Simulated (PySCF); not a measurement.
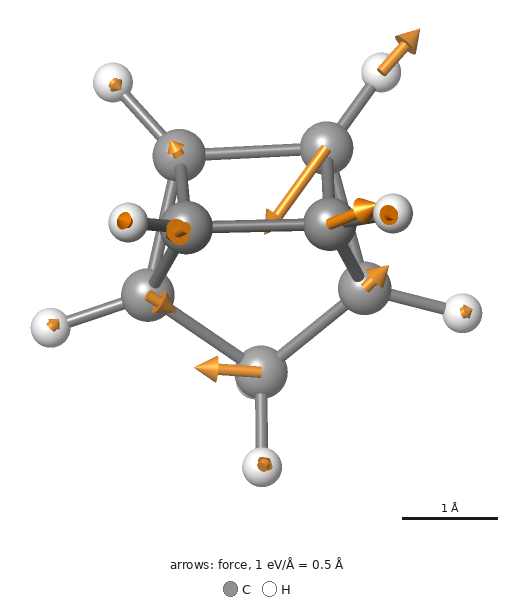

Starting geometry of C7H8 with the computed forces as orange arrows. A ball-and-stick model, seen at a tilt.

The start comes from GFN2-xTB. Its atoms were then displaced at random by about 0.01 Å.

Method: PySCF, PBE0-D3(BJ)/def2-TZVP geometry optimisation, gas phase. 

> What follows when this structure is relaxed?

It isn't relaxed: the largest force vector, on a C atom, is 2.26 eV/Å. The final displacements follow the starting forces only in part (cosine between the two patterns 0.62). A C atom moves most after the best rigid fit: 0.035 Å. Largest moves by element: C 0.035 Å, H 0.034 Å. Among the contacts that change: C–H 1.047 → 1.080 Å, C–C 1.538 → 1.506 Å, C–C 1.478 → 1.506 Å, C–C 1.513 → 1.538 Å. Among the angles between lasting bonds that change: C–C–H 133.1° → 129.5°, C–C–H 110.0° → 112.3°, C–C–C 112.7° → 110.6°. The energy falls by 9.74 kJ/mol in 10 geometry steps.

The PBE0-D3(BJ)/def2-TZVP geometry optimisation behind this (15 atoms in its input) took 6 min of wall time on one thread of Arm Neoverse V1, with a peak memory of 1.3 GiB. The host was shared, so the time is rough.
